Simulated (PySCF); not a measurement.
```xyz
17

O     1.7858    1.0253    1.1931
C     1.4938    0.1270    0.4587
C     0.3176    0.1265   -0.4775
C    -0.5943    1.3530   -0.2298
C    -1.6437    1.0317    0.7851
N    -2.0158   -0.1030    1.1543
C    -1.4257   -1.3355    0.6943
C    -0.4501   -1.2129   -0.4187
H     2.2002   -0.7500    0.4058
H     0.8055    0.2303   -1.4502
H     0.1337    2.1178    0.1045
H    -0.9984    1.8069   -1.1504
H    -2.2216    1.8928    1.0900
H    -0.8968   -1.7588    1.5510
H    -2.2101   -2.0723    0.5424
H     0.2687   -2.0277   -0.2423
H    -0.9083   -1.3844   -1.3670
```

Geometry: GFN2-xTB, MD frame at 250 fs, 400 K.

Level of theory: PySCF 2.14.0, PBE0/pcSseg-1, SCF density, gas phase, non-relativistic.

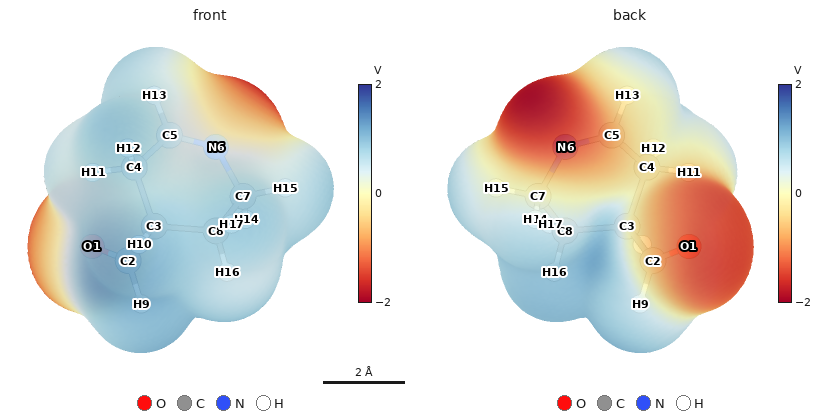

C6H9NO. The electrostatic potential painted on the density surface at 0.002 e/bohr³, seen from the front and from behind; the colour scale runs from red (negative) to blue (positive).

Q: Where is the surface potential most negative and most positive?

A: The most negative region (about −1.9 V, or −44 kcal/mol for a unit charge) lies over N6, the most positive (about +1.2 V, or +28 kcal/mol for a unit charge) over C2 and H10. N6 is a likely acceptor of a hydrogen bond.

Q: How polar is the molecule by this calculation?

A: Its dipole moment is 3.38 D.

Cost: the PBE0/pcSseg-1 NMR shielding run behind this (17 atoms in its input) needed 57 s on one thread of Arm Neoverse N1, with a peak memory of 0.83 GiB. The host was shared, so the time is rough.
